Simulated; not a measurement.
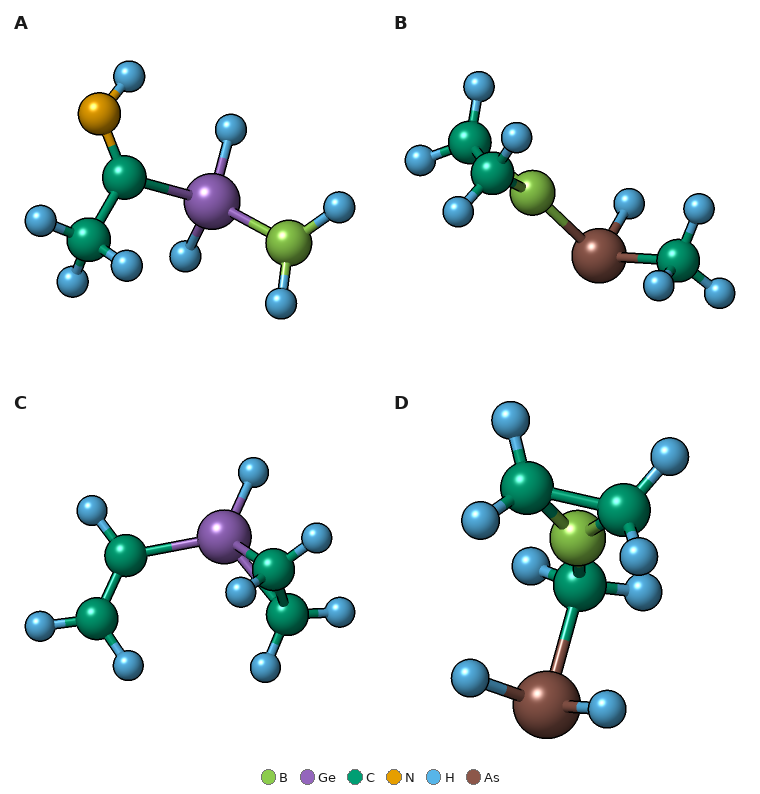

Figure made from data computed with an electronic-structure code.

### Which panel belongs to which SMILES?
(1) C[AsH]B1CC1
(2) C=[CH][GeH]1[CH2][CH2]1
(3) [H]/N=[C](/C)[GeH2][BH2]
(4) [AsH2]CB1CC1

A is (3), B is (1), C is (2), D is (4).

Timing: 4 timed runs behind this (inputs of 13 atoms) took 12 to 48 s of wall time each, on 2 threads of AMD EPYC 7R13, plus one NVIDIA H100 GPU for 2 of the runs. The hosts and some GPUs were shared, and the program was a development build.
